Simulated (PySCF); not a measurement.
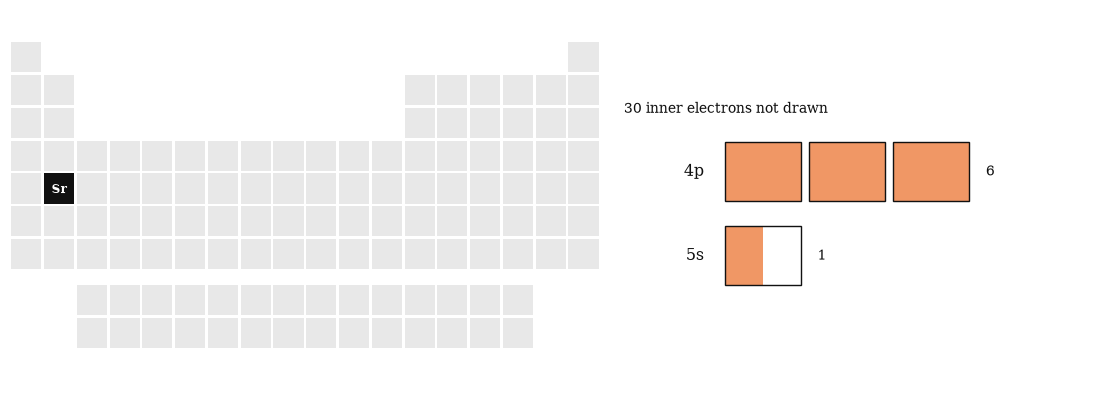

**Figure 1.** Left, the place of strontium in the periodic table; right, the outer shells of the nominal configuration: a box for each of the 2l + 1 orbitals, shaded by the share of the shell that is filled, with the electron count at the right.

# Atomic calculation, with input and output: Sr⁺

- system: Sr⁺, configuration 1s2 2s2 2p6 3s2 3p6 3d10 4s2 4p6 5s1, multiplicity 2.
- method: unrestricted PBE, STO-3G, non-relativistic, point nucleus (PySCF)

## Outcome

- outcome: converged
- total energy: −3100.0005 hartree
- kinetic energy: 3096.6420 hartree
- ⟨S²⟩: 0.750
- SCF iterations: 5
- hardware: 1 thread of Arm Neoverse V1, 23 GiB of memory available, shared host

## What is odd here

One thing in this input was made odd on purpose: minimal basis. The program ran to the end. Its numbers are those of this setting; this run alone doesn't show how far the oddity moves them. Relativity is left out, which matters for an atom this heavy.

## Input
```python
from pyscf import gto, scf, dft, mp, cc
import basis_set_exchange as bse
mol = gto.M(atom="Sr 0 0 0", charge=1, spin=1, symmetry="D2h",
            basis=gto.basis.parse(bse.get_basis("STO-3G", elements=["Sr"], fmt="nwchem", header=False)))
mf = dft.UKS(mol, xc="PBE")
mf.irrep_nelec = {'Ag': (7, 6), 'B1g': (1, 1), 'B2g': (1, 1), 'B3g': (1, 1), 'B1u': (3, 3), 'B2u': (3, 3), 'B3u': (3, 3)}
mf.kernel()
```

The script is an equivalent of what the driver set up; the driver started from orbitals of its own, so the log can be shorter than this script's would be, and it computed the properties (radii, ⟨L²⟩, response) afterwards. It held the occupations shell by shell, which the script's counts by irreducible representation don't always enforce.

Launched within a batch (the task file carries these settings):
```bash
OMP_NUM_THREADS=1 python <driver script> TASK.json OUT
```

## Log (extracts)
```
damping factor = 0
level_shift factor = 0
DIIS = <class 'pyscf.scf.diis.CDIIS'>
diis_start_cycle = 1
diis_space = 10
diis_damp = 0
SCF conv_tol = 1e-09
SCF conv_tol_grad = None
number electrons alpha = 19  beta = 18
XC functionals = PBE
    J. P. Perdew, K. Burke, and M. Ernzerhof.,  Phys. Rev. Lett. 77, 3865 (1996)
    J. P. Perdew, K. Burke, and M. Ernzerhof.,  Phys. Rev. Lett. 78, 1396 (1997)
    J. P. Perdew, K. Burke, and M. Ernzerhof.,  Phys. Rev. Lett. 77, 3865 (1996)
    J. P. Perdew, K. Burke, and M. Ernzerhof.,  Phys. Rev. Lett. 78, 1396 (1997)
cycle= 1 E= -3100.00048271966  delta_E= -0.00264  |g|= 0.00295  |ddm|= 0.0422
cycle= 2 E= -3100.00048438422  delta_E= -1.66e-06  |g|= 0.00051  |ddm|= 0.00311
cycle= 3 E= -3100.00048454681  delta_E= -1.63e-07  |g|= 0.000115  |ddm|= 0.000991
cycle= 4 E= -3100.000484556  delta_E= -9.19e-09  |g|= 8.04e-07  |ddm|= 0.000187
cycle= 5 E= -3100.000484556  delta_E= -4.55e-13  |g|= 9.22e-11  |ddm|= 1.77e-06
converged SCF energy = -3100.000484556  <S^2> = 0.75025965  2S+1 = 2.0002596
```

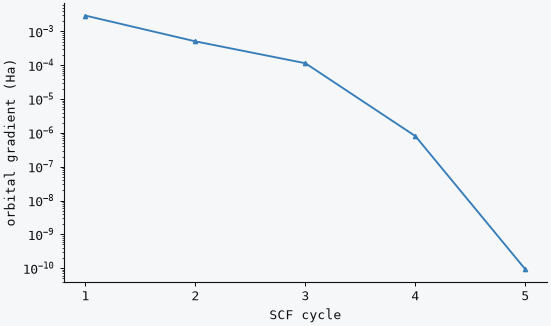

**Figure 2.** Convergence: orbital gradient against the SCF cycle. The residual falls at every step. It goes from 0.0029 to 9.2×10⁻¹¹ in 5 steps.

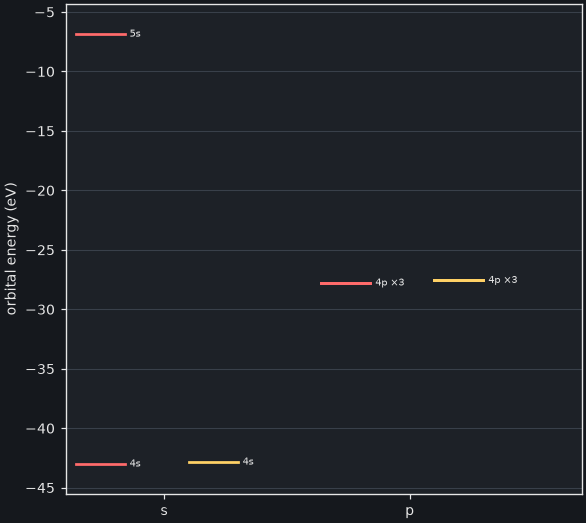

**Figure 3.** Orbital energies of the mean field, from the top down to −43.0 eV, by angular momentum, α spin at the left of each column and β at the right; ×n counts the orbitals under one label. The highest filled orbital is 5s α at −6.85 eV, the lowest empty one s β at −5.96 eV.

The PySCF run behind this took 0.22 s of wall time on one thread of Arm Neoverse V1. The machine was shared with other jobs. Work shared with other runs, such as the integrals, isn't counted.
